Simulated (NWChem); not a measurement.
# the pair AlCNF2···C2H6, step by step

Aim: the energy (singlet C3H6AlF2N, CAM-B3LYP-D3(BJ)/6-31G*), then a single-point energy (singlet AlCNF2, CAM-B3LYP-D3(BJ)/6-31G*), then a single-point energy (singlet C2H6, CAM-B3LYP-D3(BJ)/6-31G*), then a single-point energy (singlet AlCNF2, CAM-B3LYP-D3(BJ)/6-31G*), then a single-point energy (singlet C2H6, CAM-B3LYP-D3(BJ)/6-31G*) of C3H6AlF2N and its partners. 

The results are computed with NWChem 7.3.0.

## (1) The molecule

C3H6AlF2N: 13 atoms, total charge 0, spin state singlet. The two molecules were placed rigidly side by side, at 0.85 times their contact distance; the pair isn't optimised.

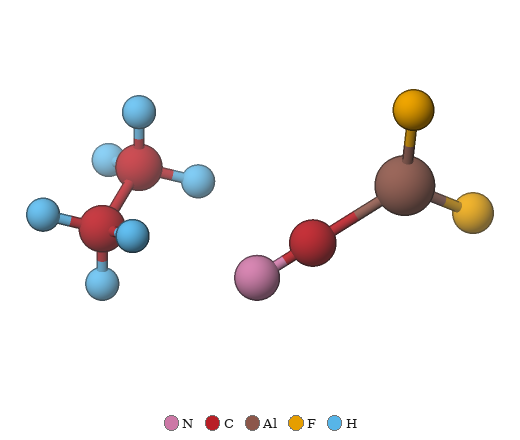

Viewed from a chosen angle; nitrogen pink, carbon red, aluminium brown, fluorine amber, hydrogen blue.

## (2) A single-point energy at CAM-B3LYP-D3(BJ)/6-31G(d) (spherical functions) (run 1)

test.nw reads:

```
start test
title "C3H6AlF2N"
memory stack 880 mb heap 220 mb global 1100 mb
charge 0
geometry units angstrom noautosym nocenter noautoz
 N        1.518520      -1.233880       1.360100
 C        0.784120      -0.637180       0.702400
 Al      -0.429680       0.349120      -0.384800
 F       -1.713380      -0.410480      -1.034200
 F       -0.159580       1.932420      -0.643500
 C        0.960280      -0.060570       4.236690
 C        2.297880      -0.768640       4.111770
 H        0.290200      -0.326300       3.415500
 H        0.455680      -0.322800       5.169680
 H        1.081100       1.025310       4.223110
 H        2.968010      -0.502900       4.932870
 H        2.802370      -0.506470       3.178710
 H        2.177130      -1.854480       4.125500
end
basis spherical bse
 * library 6-31G*
end
dft
 xc xcamb88 1.00 lyp 0.81 vwn_5 0.19 hfexch 1.00
 cam 0.33 cam_alpha 0.19 cam_beta 0.46
 disp vdw 4
 grid fine
 convergence energy 1e-08
 direct
 maxiter 100
 mulliken
 print low
end
task dft energy
```

Started as:

```bash
nwchem test.nw > test.out
```

Log, cut to the lines that bear on the results:

```text
[...]
 d= 0,ls=0.0,diis     1   -614.6121957866 -9.30D+02  1.28D-02  1.38D+00     4.9
[...]
 d= 0,ls=0.0,diis    11   -614.7771391201 -1.56D-09  2.62D-07  8.64D-10    55.0
         Total DFT energy =     -614.777139120104
      One electron energy =    -1476.153437617433
           Coulomb energy =      610.573107462188
    Exchange-Corr. energy =      -65.013431152144
 Nuclear repulsion energy =      315.823430534723
    Dispersion correction =       -0.006808347437
[...]
      Total Density - Mulliken Population Analysis
     ---------------------------------------------
    Atom       Charge   Shell Charges
 -----------   ------   -------------------------------------------------------
    1 N    7     7.18   2.00  0.85  2.25  0.90  1.14  0.04
    2 C    6     5.97   2.00  0.70  1.97  0.61  0.67  0.03
    3 Al  13    11.96   2.00  2.00  5.97  0.60  0.91  0.02  0.14  0.32
    4 F    9     9.43   2.00  0.92  3.31  1.04  2.15  0.01
    5 F    9     9.43   2.00  0.92  3.31  1.04  2.15  0.01
    6 C    6     6.44   2.00  0.66  2.13  0.61  1.00  0.04
    7 C    6     6.42   2.00  0.66  2.13  0.61  0.98  0.04
    8 H    1     0.87   0.52  0.34
    9 H    1     0.86   0.52  0.34
   10 H    1     0.86   0.52  0.34
[...]
```

Run time: 56 s. Hardware: 1 thread of Intel Xeon 6975P-C (Granite Rapids), shared host; peak memory 0.13 GiB.

## (3) AlCNF2: the energy at CAM-B3LYP-D3(BJ)/6-31G(d) (spherical functions) (run 2)

geom.nw reads:

```
start geom
title "CAlF2N CAM-B3LYP"
memory 2200 mb

geometry noautosym nocenter noautoz
 N      1.518520    -1.233880     1.360100
 C      0.784120    -0.637180     0.702400
 Al    -0.429680     0.349120    -0.384800
 F     -1.713380    -0.410480    -1.034200
 F     -0.159580     1.932420    -0.643500
end

basis spherical bse
 N library 6-31G*
 C library 6-31G*
 Al library 6-31G*
 F library 6-31G*
end

dft
 xc xcamb88 1.00 lyp 0.81 vwn_5 0.19 hfexch 1.00
 cam 0.33 cam_alpha 0.19 cam_beta 0.46
 disp vdw 4
 grid fine
 convergence energy 1e-08
 direct
 iterations 100
 mulliken
 print low
end

task dft energy
```

Started as:

```bash
nwchem geom.nw > geom.out
```

Log, cut to the lines that bear on the results:

```text
[...]
 d= 0,ls=0.0,diis     1   -534.8602675699 -7.18D+02  1.93D-02  1.23D+00     1.4
[...]
 d= 0,ls=0.0,diis    11   -535.0064929618 -8.66D-10  1.42D-07  1.89D-10    15.2
         Total DFT energy =     -535.006492961816
      One electron energy =    -1105.373296021356
           Coulomb energy =      439.423775414320
    Exchange-Corr. energy =      -51.955190461946
 Nuclear repulsion energy =      182.900673672371
    Dispersion correction =       -0.002455565205
[...]
      Total Density - Mulliken Population Analysis
     ---------------------------------------------
    Atom       Charge   Shell Charges
 -----------   ------   -------------------------------------------------------
    1 N    7     7.18   2.00  0.85  2.24  0.88  1.17  0.04
    2 C    6     5.98   2.00  0.70  1.97  0.61  0.68  0.03
    3 Al  13    11.97   2.00  2.00  5.97  0.60  0.91  0.03  0.14  0.33
    4 F    9     9.44   2.00  0.92  3.31  1.04  2.15  0.01
    5 F    9     9.44   2.00  0.92  3.31  1.04  2.15  0.01
[...]
```

Wall time 16 s (1 thread of Intel Xeon 6975P-C (Granite Rapids), shared host); peak memory 0.12 GiB.

## (4) C2H6: a single-point energy at CAM-B3LYP-D3(BJ)/6-31G(d) (spherical functions) (run 3)

mymol.nw reads:

```
start mymol
title "C2H6"
memory 2200 mb
charge 0
geometry noautosym nocenter noautoz
 C     0.960280   -0.060570    4.236690
 C     2.297880   -0.768640    4.111770
 H     0.290200   -0.326300    3.415500
 H     0.455680   -0.322800    5.169680
 H     1.081100    1.025310    4.223110
 H     2.968010   -0.502900    4.932870
 H     2.802370   -0.506470    3.178710
 H     2.177130   -1.854480    4.125500
end
basis spherical bse
 * library 6-31G*
end
dft
 xc xcamb88 1.00 lyp 0.81 vwn_5 0.19 hfexch 1.00
 cam 0.33 cam_alpha 0.19 cam_beta 0.46
 disp vdw 4
 grid fine
 convergence energy 1e-08
 direct
 maxiter 100
 mulliken
 print low
end
task dft energy
```

Started as:

```bash
nwchem mymol.nw > mymol.out
```

Log, cut to the lines that bear on the results:

```text
[...]
 d= 0,ls=0.0,diis     1    -79.7537358226 -1.22D+02  7.25D-03  1.43D-01     0.6
[...]
 d= 0,ls=0.0,diis     7    -79.7715962091 -1.03D-10  7.52D-08  3.12D-12     3.6
         Total DFT energy =      -79.771596209068
      One electron energy =     -189.477269469500
           Coulomb energy =       80.427495227790
    Exchange-Corr. energy =      -13.048152246357
 Nuclear repulsion energy =       42.328473707547
    Dispersion correction =       -0.002143428547
[...]
      Total Density - Mulliken Population Analysis
     ---------------------------------------------
    Atom       Charge   Shell Charges
 -----------   ------   -------------------------------------------------------
    1 C    6     6.43   2.00  0.66  2.13  0.61  0.99  0.04
    2 C    6     6.43   2.00  0.66  2.13  0.61  0.99  0.04
    3 H    1     0.86   0.52  0.33
    4 H    1     0.86   0.52  0.33
    5 H    1     0.86   0.52  0.33
    6 H    1     0.86   0.52  0.33
    7 H    1     0.86   0.52  0.33
    8 H    1     0.86   0.52  0.33
[...]
```

It took 4.2 s on 1 thread of Intel Xeon 6975P-C (Granite Rapids), shared host; peak memory 0.12 GiB.

## (5) AlCNF2 among ghost functions: the energy at CAM-B3LYP-D3(BJ)/6-31G(d) (spherical functions, with ghost functions) (run 4)

run.nw reads:

```
start run
memory stack 880 mb heap 220 mb global 1100 mb

geometry units angstrom noautosym nocenter noautoz
N      1.518520    -1.233880     1.360100
C      0.784120    -0.637180     0.702400
Al    -0.429680     0.349120    -0.384800
F     -1.713380    -0.410480    -1.034200
F     -0.159580     1.932420    -0.643500
bqC      0.960280    -0.060570     4.236690
bqC      2.297880    -0.768640     4.111770
bqH      0.290200    -0.326300     3.415500
bqH      0.455680    -0.322800     5.169680
bqH      1.081100     1.025310     4.223110
bqH      2.968010    -0.502900     4.932870
bqH      2.802370    -0.506470     3.178710
bqH      2.177130    -1.854480     4.125500
end

basis spherical bse
N library 6-31G*
C library 6-31G*
Al library 6-31G*
F library 6-31G*
bqC library C 6-31G*
bqH library H 6-31G*
end

dft
xc xcamb88 1.00 lyp 0.81 vwn_5 0.19 hfexch 1.00
cam 0.33 cam_alpha 0.19 cam_beta 0.46
disp vdw 4
grid fine
convergence energy 1e-08
direct
maxiter 100
mulliken
noprint "final vectors analysis"
end

task dft energy
```

Started as:

```bash
nwchem run.nw > run.out
```

Log, cut to the lines that bear on the results:

```text
[...]
          Wavefunction type:  closed shell.
          No. of atoms     :    13
          No. of electrons :    44
[...]
          Charge           :     0
          Spin multiplicity:     1
[...]
          AO basis - number of functions:   114
[...]
              XC Information
              --------------
                     Hartree-Fock (Exact) Exchange  1.000
                   CAM-Becke88 Exchange Functional  1.000
                      VWN V Correlation Functional  0.190 local
              Lee-Yang-Parr Correlation Functional  0.810
[...]
 d= 0,ls=0.0,diis     1   -534.8619730503 -7.18D+02  1.24D-02  1.23D+00     4.3
[...]
 d= 0,ls=0.0,diis    11   -535.0083044835 -8.74D-10  9.46D-08  1.68D-10    51.6
         Total DFT energy =     -535.008304483456
      One electron energy =    -1105.305451046187
           Coulomb energy =      439.348636437262
    Exchange-Corr. energy =      -51.949707981696
 Nuclear repulsion energy =      182.900673672371
    Dispersion correction =       -0.002455565205
[...]
      Total Density - Mulliken Population Analysis
     ---------------------------------------------
    Atom       Charge   Shell Charges
 -----------   ------   -------------------------------------------------------
    1 N    7     7.18   2.00  0.85  2.25  0.91  1.14  0.04
    2 C    6     5.97   2.00  0.70  1.97  0.61  0.67  0.03
    3 Al  13    11.96   2.00  2.00  5.97  0.60  0.91  0.02  0.14  0.32
    4 F    9     9.43   2.00  0.92  3.31  1.04  2.15  0.01
    5 F    9     9.43   2.00  0.92  3.31  1.04  2.15  0.01
    6 X    0    -0.00   0.00  0.00 -0.00 -0.00  0.00  0.00
    7 X    0    -0.01   0.00  0.00 -0.00 -0.01  0.00  0.00
    8 X    0     0.01  -0.00  0.01
    9 X    0     0.00   0.00  0.00
   10 X    0     0.00  -0.00  0.00
[...]
```

Wall time 52 s (1 thread of Intel Xeon 6975P-C (Granite Rapids), shared host); peak memory 0.12 GiB.

## (6) C2H6 among ghost functions: a single-point energy at CAM-B3LYP-D3(BJ)/6-31G(d) (spherical functions, with ghost functions) (run 5)

c2h6.nw reads:

```
start c2h6
title "C2H6 CAM-B3LYP"
memory total 2200 mb

geometry noautosym nocenter noautoz
C     0.960280   -0.060570    4.236690
C     2.297880   -0.768640    4.111770
H     0.290200   -0.326300    3.415500
H     0.455680   -0.322800    5.169680
H     1.081100    1.025310    4.223110
H     2.968010   -0.502900    4.932870
H     2.802370   -0.506470    3.178710
H     2.177130   -1.854480    4.125500
bqN      1.518520    -1.233880     1.360100
bqC      0.784120    -0.637180     0.702400
bqAl    -0.429680     0.349120    -0.384800
bqF     -1.713380    -0.410480    -1.034200
bqF     -0.159580     1.932420    -0.643500
end

basis spherical bse
C library 6-31G*
H library 6-31G*
bqN library N 6-31G*
bqC library C 6-31G*
bqAl library Al 6-31G*
bqF library F 6-31G*
end

dft
xc xcamb88 1.00 lyp 0.81 vwn_5 0.19 hfexch 1.00
cam 0.33 cam_alpha 0.19 cam_beta 0.46
disp vdw 4
grid fine
convergence energy 1e-08
direct
maxiter 100
mulliken
print low
end

task dft energy
```

Started as:

```bash
nwchem c2h6.nw > c2h6.out
```

Log, cut to the lines that bear on the results:

```text
[...]
 d= 0,ls=0.0,diis     1    -79.7540543708 -1.22D+02  2.59D-03  1.45D-01     3.3
[...]
 d= 0,ls=0.0,diis     7    -79.7719472298 -1.18D-10  2.87D-08  1.04D-11    28.6
         Total DFT energy =      -79.771947229753
      One electron energy =     -189.468734639484
           Coulomb energy =       80.417142434415
    Exchange-Corr. energy =      -13.046685303683
 Nuclear repulsion energy =       42.328473707547
    Dispersion correction =       -0.002143428547
[...]
      Total Density - Mulliken Population Analysis
     ---------------------------------------------
    Atom       Charge   Shell Charges
 -----------   ------   -------------------------------------------------------
    1 C    6     6.44   2.00  0.66  2.13  0.62  1.00  0.04
    2 C    6     6.43   2.00  0.66  2.14  0.62  0.99  0.04
    3 H    1     0.84   0.52  0.32
    4 H    1     0.86   0.52  0.33
    5 H    1     0.85   0.52  0.33
    6 H    1     0.86   0.52  0.33
    7 H    1     0.85   0.52  0.33
    8 H    1     0.86   0.52  0.33
    9 X    0    -0.00   0.00  0.00 -0.00 -0.00  0.00 -0.00
   10 X    0     0.00   0.00  0.00 -0.00  0.00  0.00  0.00
[...]
```

Wall time 29 s (1 thread of Intel Xeon 6975P-C (Granite Rapids), shared host); peak memory 0.13 GiB.

## (7) Summary of results

| quantity | value |
| --- | --- |
| run 1, CAM-B3LYP-D3(BJ)/6-31G*: total energy | -614.77714 Eh |
| run 1, CAM-B3LYP-D3(BJ)/6-31G*: dispersion energy | -17.88 kJ/mol |
| AlCNF2: total energy | -535.00649 Eh |
| AlCNF2: dispersion energy | -6.45 kJ/mol |
| C2H6: total energy | -79.77160 Eh |
| C2H6: dispersion energy | -5.63 kJ/mol |
| AlCNF2 among ghost functions: total energy | -535.00830 Eh |
| AlCNF2 among ghost functions: dipole moment | 1.86 D |
| AlCNF2 among ghost functions: dispersion energy | -6.45 kJ/mol |
| C2H6 among ghost functions: total energy | -79.77195 Eh |
| C2H6 among ghost functions: dispersion energy | -5.63 kJ/mol |
| interaction energy of the rigid parts AlCNF2 and C2H6 (parts in their own basis; closest atoms 2.34 Å apart) | 0.026 eV |
| interaction energy of the rigid parts AlCNF2 and C2H6 (parts in the whole basis, counterpoise; closest atoms 2.34 Å apart) | 0.085 eV |

The interaction energy of the rigid parts AlCNF2 and C2H6 (parts in their own basis; closest atoms 2.34 Å apart) is 0.03 eV (2.5 kJ/mol): the parts repel at this shape. Without counterpoise this holds the superposition error of the basis. The interaction energy of the rigid parts AlCNF2 and C2H6 (parts in the whole basis, counterpoise; closest atoms 2.34 Å apart) is 0.08 eV (2.0 kcal/mol): the parts repel at this shape. The basis-set superposition error is 5.7 kJ/mol. Mulliken charges (run 1, CAM-B3LYP-D3(BJ)/6-31G*) run from -0.44 on C6 to +1.04 on Al3; they depend strongly on the basis. Mulliken charges (AlCNF2) run from -0.44 on F4 to +1.03 on Al3.
